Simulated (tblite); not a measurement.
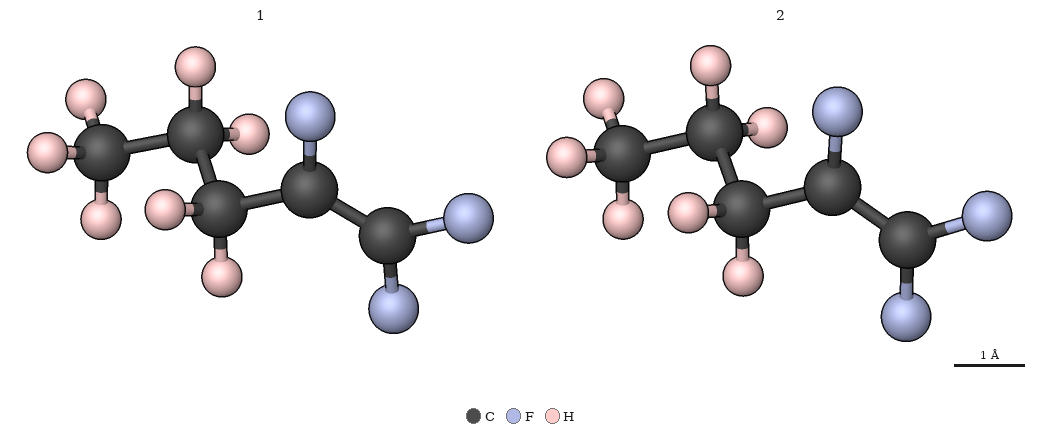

Two geometries of C$_{5}$H$_{7}$F$_{3}$, drawn at one scale. One is the start of a relaxation, the other its converged end. Style: ball-and-stick. Shown at a tilt.

Theory: GFN2-xTB geometry optimisation, gas phase (tblite 0.8.0). 

Q: Which of the two is the end point?

A: Structure 1 is the relaxed one. The atom that moves furthest after the best rigid fit is an F atom (0.17 Å). By element the largest moves are F 0.17 Å, H 0.10 Å, C 0.07 Å. Among the contacts that change: C–F 1.362 → 1.326 Å, C–H 1.103 → 1.087 Å, C–C 1.550 → 1.535 Å, C–C 1.514 → 1.522 Å. Bond angles that change, for instance: F–C–F 119.3° → 110.6°, C–C–F 119.7° → 126.5°, C–C–C 123.5° → 126.1°. After 58 geometry steps the energy has fallen by 0.160 eV. Cost: 0.25 s on 1 thread of INTEL(R) XEON(R) PLATINUM 8581C CPU @ 2.10GHz, on a shared host.

Hardware: one thread of Intel Xeon Platinum 8581C. The machine was shared with other jobs.
